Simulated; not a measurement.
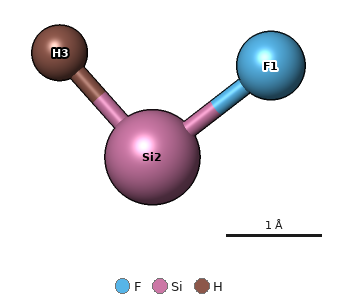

Fig. 1: The input geometry (ball-and-stick view, seen at a tilt; atoms are numbered from 1 in the order of the input).

Single-point calculation of SiHF

System: SiHF.
Method: RPA (PBE)/def2-SVPD, RKS.

### The input
```yaml
crystal:
  periodic: [false, false, false]
  atoms:
    - {symbol: F, position_ang: [-0.439250, 0.366150, 2.056200]}
    - {symbol: Si, position_ang: [-0.751580, -0.254620, 0.589300]}
    - {symbol: H, position_ang: [-2.196490, -0.429980, 0.830820]}
basis:
  gaussian:
    orbitals: def2-SVPD
    ghost_atoms: [{symbol: F, position_ang: [0.441020, 0.237560, -2.201710]}, {symbol: Si, position_ang: [0.923160, 0.537160, -0.654190]}, {symbol: H, position_ang: [2.023140, -0.456270, -0.620420]}]
hamiltonian: {xc: pbe}
correlation: {method: rpa, frozen_orbitals: {F: 1, H: 0, Si: 5}}
```

Run on 1 thread of Intel Xeon @ 2.50GHz (Skylake/Cascade Lake), 189 GiB of memory available, shared host.

Launch command:
```bash
dft run job.yaml --threads 1 --pin off --max-ram 2610MiB --events-out events.jsonl --progress --plain --runs-dir runs
```

### The program's output
```
Functional definition: PBE
  name "PBE"
  parameter kappa = 0.804
  parameter beta = 0.06672455060314922
  exchange = pbe_x(kappa = kappa, mu = beta*pi^2/3)
  correlation = pbe_c(beta = beta)
863 factors; integrals over basis functions are off by at most 1.1e-3 eV
mean field evaluation 1: about -10597.2852 eV, gradient 3.5e1 eV
mean field evaluation 2: about -10597.2864 eV, gradient 3.5e1 eV
mean field evaluation 4: about -10599.2310 eV, gradient 5.2e0 eV
mean field evaluation 8: about -10599.3461 eV, gradient 6.0e-1 eV
mean field evaluation 16: about -10599.3470 eV, gradient 1.7e-5 eV
mean field -10599.34703321 eV, -389.5188189749 hartree, gradient 3.4e-6 eV, S^2 0.000000; 0 other end points of the search recorded, 0 dependent functions left out
6 core orbitals not correlated: weight in the atoms' cores, before any rotation towards them, 1.000 or more for the frozen orbitals, at most 0.000 for the correlated occupied ones
reference -10578.71511338 eV, -388.7606099061 hartree; 6, 6 occupied and 98, 98 virtual orbitals, 863 factors
Total energy: -10591.32738964 eV, -389.2241025098 hartree
```

### Results in brief

```csv
quantity,value
outcome,converged
total energy,−389.224103 hartree
SCF energy,−389.518821 hartree
correlation energy,−0.463493 hartree
basis functions,110
SCF solution under orbital rotations,stable
wall time,5.7 s
peak memory,0.18 GiB
```
